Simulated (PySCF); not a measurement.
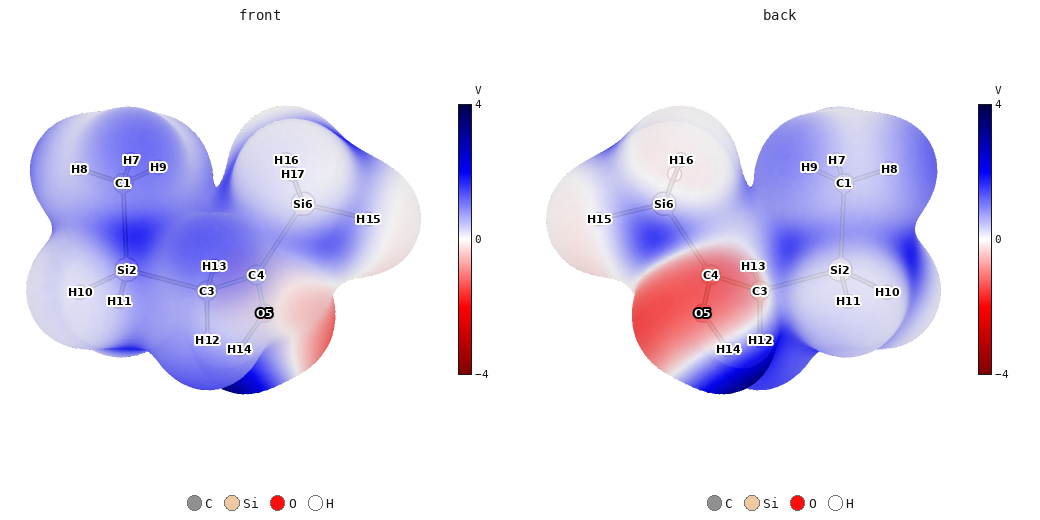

Figure. C3H11OSi2 (SMILES C[SiH2]C[C](O)[SiH3]) (doublet). The electrostatic potential painted on the density surface at 0.004 e/bohr³, seen from the front and from behind; the colour scale runs from red (negative) to blue (positive).

Geometry: GFN2-xTB.

Theory: UKS B3LYP, pcH-1 on C H O Si, non-relativistic, mean-field spin-orbit, GIAO in PySCF.

```xyz
17

C     1.8823    0.2122    1.0886
Si    1.2355   -1.2504    0.0793
C    -0.1011   -0.5935   -1.1518
C    -1.2719   -0.0535   -0.4403
O    -2.1560   -0.9559    0.0983
Si   -1.5820    1.7191   -0.0140
H     2.3105    0.9770    0.4463
H     2.6497   -0.0979    1.7914
H     1.0785    0.6753    1.6537
H     2.3011   -1.8944   -0.6990
H     0.6039   -2.2601    0.9419
H    -0.3929   -1.4194   -1.8095
H     0.3418    0.1842   -1.7707
H    -1.9326   -1.8499   -0.1902
H    -2.9679    2.0764   -0.3364
H    -1.3759    2.0418    1.4107
H    -0.6300    2.5011   -0.8092
```

**Where is the surface potential most negative and most positive?**

The most negative region (about −1.5 V) lies over O5, the most positive (about +3.3 V) over H14. O5 is a likely acceptor of a hydrogen bond.

Timing: the PySCF run behind this (17 atoms in its input) took 1.7 min (wall time) on one thread of Arm Neoverse V1, with a peak memory of 1 GiB. The host was shared with other jobs.
